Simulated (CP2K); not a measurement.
**GaBH3ClO (SMILES O[B](Cl)[GaH2]) at PBE0/TZV2P-MOLOPT-PBE0-GTH (core potential)**

Aim: the energy change on altering one bond length of GaBH3ClO at PBE0/TZV2P-MOLOPT-PBE0-GTH (core potential), from 2 runs. 

The calculation is run with CP2K 2026.2.

## 1. The system as given

GaBH3ClO has 7 atoms, charge 0, and is taken as a singlet. SMILES: `O[B](Cl)[GaH2]`. Geometry: relaxed at PBE0-D4/def2-TZVP. This is one conformer, not always the lowest.

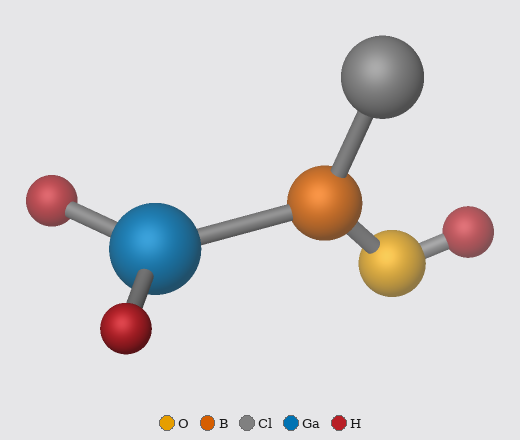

The structure, seen from a chosen angle (oxygen amber, boron orange, chlorine grey, gallium blue, hydrogen red).

## 2. The energy at PBE0/TZV2P-MOLOPT-PBE0-GTH (core potential)

The input, molecule.xyz:

```xyz
7

O     -0.845500    -1.229100     0.927100
B     -0.031900    -0.664900     0.017900
Cl     0.899000    -1.736200    -1.070500
Ga     0.202400     1.406200    -0.190800
H     -0.850900    -2.194300     0.905900
H     -0.691300     2.232500    -1.186100
H      1.318000     2.185900     0.596500
```

The input, calc.inp:

```
&global
 project_name calc
 run_type ENERGY
 print_level MEDIUM
&end
&force_eval
 method QS
 &dft
  basis_set_file_name BASIS_MOLOPT_UZH
  basis_set_file_name BASIS_ADMM_UZH
  potential_file_name POTENTIAL_UZH
  charge 0
  multiplicity 1
  &qs
   method GPW
   eps_default 1.0E-10
  &end
  &mgrid
   cutoff 400
   rel_cutoff 50
   ngrids 4
  &end
  &poisson
   periodic NONE
   poisson_solver MULTIPOLE
  &end
  &scf
   scf_guess ATOMIC
   eps_scf 1.0E-06
   max_scf 50
   &ot ON
    minimizer DIIS
    preconditioner FULL_ALL
   &end
   &outer_scf
    eps_scf 1.0E-06
    max_scf 10
   &end
  &end
  &xc
   &xc_functional
    &pbe
     scale_x 0.75
     scale_c 1.0
    &end
   &end
   &hf
    fraction 0.25
    &screening
     eps_schwarz 1.0E-09
     screen_on_initial_p F
    &end
    &interaction_potential
     potential_type COULOMB
    &end
    &memory
     max_memory 1050
    &end
   &end
  &end
  &auxiliary_density_matrix_method
   admm_type ADMMS
   exch_correction_func PBEX
  &end
  &print
   &moments
    periodic F
    reference COM
    max_moment 1
   &end
   &mo_cubes
    nlumo 3
    nhomo -1
    write_cube F
   &end
   &hirshfeld OFF
   &end
  &end
 &end
 &subsys
  &cell
   abc [angstrom] 9.2 11.4 9.1
   periodic NONE
  &end
  &topology
   coord_file_name molecule.xyz
   coord_file_format XYZ
   &center_coordinates
   &end
  &end
  &kind O
   basis_set ORB TZV2P-MOLOPT-PBE0-GTH-q6
   basis_set AUX_FIT admm-tzp-q6
   potential GTH-PBE0-q6
  &end
  &kind B
   basis_set ORB TZV2P-MOLOPT-PBE0-GTH-q3
   basis_set AUX_FIT admm-tzp-q3
   potential GTH-PBE0-q3
  &end
  &kind Cl
   basis_set ORB TZV2P-MOLOPT-PBE0-GTH-q7
   basis_set AUX_FIT admm-tzp-q7
   potential GTH-PBE0-q7
  &end
  &kind Ga
   basis_set ORB TZV2P-MOLOPT-PBE0-GTH-q13
   basis_set AUX_FIT admm-tzp-q13
   potential GTH-PBE0-q13
  &end
  &kind H
   basis_set ORB TZV2P-MOLOPT-PBE0-GTH-q1
   basis_set AUX_FIT admm-tzp-q1
   potential GTH-PBE0-q1
  &end
 &end
&end
```

Started as:

```
$ OMP_NUM_THREADS=1 cp2k.psmp -i calc.inp > calc.out 2>&1
```

What it wrote:

```text
CP2K| version string:                                       CP2K version 2026.2
[...]
 GLOBAL| Method name                                                        CP2K
[...]
 GLOBAL| Run type                                                         ENERGY
[...]
 DFT| Spin restricted Kohn-Sham (RKS) calculation                            RKS
 DFT| Multiplicity                                                             1
[...]
 DFT| Charge                                                                   0
[...]
 FUNCTIONAL| PBE:
 QS| Method:                                                                 GPW
[...]
 QS| Density cutoff [a.u.]:                                                200.0
[...]
 QS| Relative density cutoff [a.u.]:                                        25.0
[...]
                             - Atoms:                                          7
[...]
                             - Spherical basis functions:                    170
[...]
 Number of electrons:                                                         32
[...]
     1 OT DIIS     0.15E+00    6.5     0.11340264      -108.5008714645 -1.09E+02
[...]
    20 OT DIIS     0.15E+00    3.1     0.00000086      -110.9650095754 -7.52E-10
  *** SCF run converged in    20 steps ***
[...]
  Overlap energy of the core charge distribution:               0.00000071056721
  Self energy of the core charge distribution:               -182.75300421058597
  Core Hamiltonian energy:                                     51.45437033788842
  Hartree energy:                                              38.61651070630165
  Exchange-correlation energy:                                -14.38464072892493
  Hartree-Fock Exchange energy:                                -3.89824639061490
  Total energy:                                              -110.96500957536850
[...]
                     Mulliken Population Analysis
 #  Atom  Element  Kind  Atomic population                           Net charge
       1     O        1          6.195511                             -0.195511
       2     B        2          2.542310                              0.457690
       3     Cl       3          7.288601                             -0.288601
       4     Ga       4         13.042055                             -0.042055
       5     H        5          0.855457                              0.144543
       6     H        5          1.038103                             -0.038103
       7     H        5          1.037963                             -0.037963
 # Total charge                             32.000000                 -0.000000
[...]
  Dipole moment [Debye]
    X= -0.5386639E+00 Y= -0.1178357E+01 Z=  0.5790941E+00  Total=      1.4191667
[...]
 WARNING : did not converge in ot_eigensolver
 number of iterations          299  exceeded maximum
 current gradient / target gradient   7.5469054985242317E-004  /    1.0000000000000001E-005
[...]
 HOMO - LUMO gap [eV] :    5.951703
 ENERGY| Total FORCE_EVAL ( QS ) energy [hartree]           -110.965009575368498
[...]
```

Run time: 68 s. Hardware: 1 thread of Arm Neoverse V1, shared host; peak memory 1 GiB.

## 3. The distorted shape at the same level

The input, qs.inp:

```
&global
    project_name qs
    run_type ENERGY
    print_level MEDIUM
&end global

&force_eval
    method Quickstep
    &dft
        basis_set_file_name BASIS_MOLOPT_UZH
        basis_set_file_name BASIS_ADMM_UZH
        potential_file_name POTENTIAL_UZH
        &qs
            method GPW
            eps_default 1.0E-10
        &end qs
        # plane-wave cutoff in Ry
        &mgrid
            cutoff 400
            rel_cutoff 50
            ngrids 4
        &end mgrid
        &poisson
            periodic NONE
            poisson_solver MULTIPOLE
        &end poisson
        # SCF settings
        &scf
            scf_guess ATOMIC
            eps_scf 1.0E-06
            max_scf 100
            added_mos 5
            &diagonalization
                algorithm STANDARD
            &end diagonalization
            &mixing
                method DIRECT_P_MIXING
                alpha 0.4
            &end mixing
        &end scf
        &xc
            &xc_functional
                &pbe
                    scale_x 0.75
                    scale_c 1.0
                &end pbe
            &end xc_functional
            &hf
                fraction 0.25
                &screening
                    eps_schwarz 1.0E-09
                &end screening
                &memory
                    max_memory 1050
                &end memory
            &end hf
        &end xc
        &auxiliary_density_matrix_method
            admm_type ADMMS
            exch_correction_func PBEX
        &end auxiliary_density_matrix_method
        # extra output
        &print
            &moments
                periodic F
                reference COM
                max_moment 1
            &end moments
            &mo ON
                energies T
                occupation_numbers T
                ndigits 6
                &each
                    qs_scf 0
                &end each
                add_last NUMERIC
            &end mo
            &hirshfeld OFF
            &end hirshfeld
        &end print
    &end dft
    # structure
    &subsys
        &cell
            abc 9.2 11.4 9.3
            periodic NONE
        &end cell
        &coord
            O     -1.124769    -0.907711     1.253619
            B     -0.311169    -0.343511     0.344419
            Cl     0.899000    -1.736200    -1.070500
            Ga    -0.076869     1.727589     0.135719
            H     -1.130169    -1.872911     1.232419
            H     -0.970569     2.553889    -0.859581
            H      1.038731     2.507289     0.923019
        &end coord
        &topology
            &center_coordinates
            &end center_coordinates
        &end topology
        &kind O
            basis_set ORB TZV2P-MOLOPT-PBE0-GTH-q6
            basis_set AUX_FIT admm-tzp-q6
            potential GTH-PBE0-q6
        &end kind
        &kind B
            basis_set ORB TZV2P-MOLOPT-PBE0-GTH-q3
            basis_set AUX_FIT admm-tzp-q3
            potential GTH-PBE0-q3
        &end kind
        &kind Cl
            basis_set ORB TZV2P-MOLOPT-PBE0-GTH-q7
            basis_set AUX_FIT admm-tzp-q7
            potential GTH-PBE0-q7
        &end kind
        &kind Ga
            basis_set ORB TZV2P-MOLOPT-PBE0-GTH-q13
            basis_set AUX_FIT admm-tzp-q13
            potential GTH-PBE0-q13
        &end kind
        &kind H
            basis_set ORB TZV2P-MOLOPT-PBE0-GTH-q1
            basis_set AUX_FIT admm-tzp-q1
            potential GTH-PBE0-q1
        &end kind
    &end subsys
&end force_eval
```

Started as:

```
$ OMP_NUM_THREADS=1 cp2k.psmp qs.inp > qs.out
```

What it wrote (excerpt; [...] marks lines left out):

```text
CP2K| version string:                                       CP2K version 2026.2
[...]
 GLOBAL| Method name                                                        CP2K
[...]
 GLOBAL| Run type                                                         ENERGY
[...]
 DFT| Spin restricted Kohn-Sham (RKS) calculation                            RKS
 DFT| Multiplicity                                                             1
[...]
 DFT| Charge                                                                   0
[...]
 FUNCTIONAL| PBE:
 QS| Method:                                                                 GPW
[...]
 QS| Density cutoff [a.u.]:                                                200.0
[...]
 QS| Relative density cutoff [a.u.]:                                        25.0
[...]
                             - Atoms:                                          7
[...]
                             - Spherical basis functions:                    170
[...]
 Number of electrons:                                                         32
[...]
     1 P_Mix/Diag. 0.40E+00    6.4     1.64475353      -108.3316967839 -1.08E+02
[...]
    16 DIIS/Diag.  0.45E-06    3.0     0.00000051      -110.9190689576 -2.46E-12
  *** SCF run converged in    16 steps ***
[...]
  Overlap energy of the core charge distribution:               0.00000068363304
  Self energy of the core charge distribution:               -182.75300421058597
  Core Hamiltonian energy:                                     51.14403012061102
  Hartree energy:                                              38.85973559031685
  Exchange-correlation energy:                                -14.30041158765366
  Hartree-Fock Exchange energy:                                -3.86941955393422
  Total energy:                                              -110.91906895761295
[...]
                     Mulliken Population Analysis
 #  Atom  Element  Kind  Atomic population                           Net charge
       1     O        1          6.184811                             -0.184811
       2     B        2          2.604604                              0.395396
       3     Cl       3          7.418570                             -0.418570
[...]
  Dipole moment [Debye]
    X= -0.2099499E+01 Y=  0.1010779E+01 Z=  0.2414778E+01  Total=      3.3556999
 ENERGY| Total FORCE_EVAL ( QS ) energy [hartree]           -110.919068957612950
[...]
```

Run time: 54 s. Hardware: 1 thread of Arm Neoverse V1, shared host; peak memory 1 GiB.

## 4. Summary of results

Level: PBE0/TZV2P-MOLOPT-PBE0-GTH (core potential).

```
                                                          quantity          value
                                         first shape: total energy  -110.96501 Eh
                                        first shape: dipole moment         1.42 D
                                          first shape: HOMO energy       -7.62 eV
                                          first shape: LUMO energy       -1.67 eV
                                        first shape: HOMO–LUMO gap        5.95 eV
                                     distorted shape: total energy  -110.91907 Eh
                                    distorted shape: dipole moment         3.36 D
                                      distorted shape: HOMO energy       -7.97 eV
                                      distorted shape: LUMO energy       -2.35 eV
                                    distorted shape: HOMO–LUMO gap        5.62 eV
energy change with the B2–Cl3 bond stretched from 1.789 to 2.325 Å       1.250 eV
```

**Reading.** With the B2–Cl3 bond stretched from 1.789 to 2.325 Å the energy rises by 1.25 eV (121 kJ/mol).
